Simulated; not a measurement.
# Infrared and Raman spectrum of MoSeS from first principles

A single layer of MoSeS with a hexagonal cell, 3.2 Å from its lowest to its highest nuclei, with a = 3.203 Å in the plane. The modes were computed with PBEsol by linear response. Each line is drawn with a width of 12 cm⁻¹, chosen for the plot; the lines are those of transverse modes.

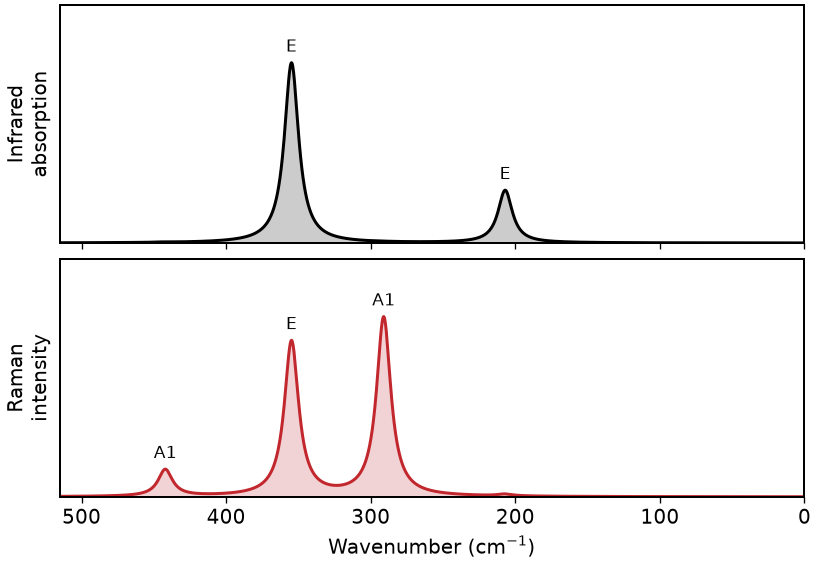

Of the 9 modes at the zone centre three are acoustic. The other 6 lie at four frequencies. The strongest infrared line is the E one at 354.8 cm⁻¹. The strongest Raman line is the A1 one at 291.0 cm⁻¹. The crystal lacks a centre of inversion, which lets modes appear in both spectra: 207 and 355 cm⁻¹.

| frequency (cm⁻¹) | modes | symmetry | infrared (strongest = 100) | Raman (strongest = 100) |
| --- | --- | --- | --- | --- |
| 207.0 | 2 | E | 29 | 1.0 |
| 291.0 | 1 | A1 | 0 | 100 |
| 354.8 | 2 | E | 100 | 87 |
| 442.1 | 1 | A1 | 0.2 | 15 |

Run time: 7.1 min on 8 threads of Arm Neoverse V1, shared host (DFPT phonons and Raman tensors, PBEsol, MoSeS, 3 atoms, k-mesh 12×12×1, cutoff 420 eV).
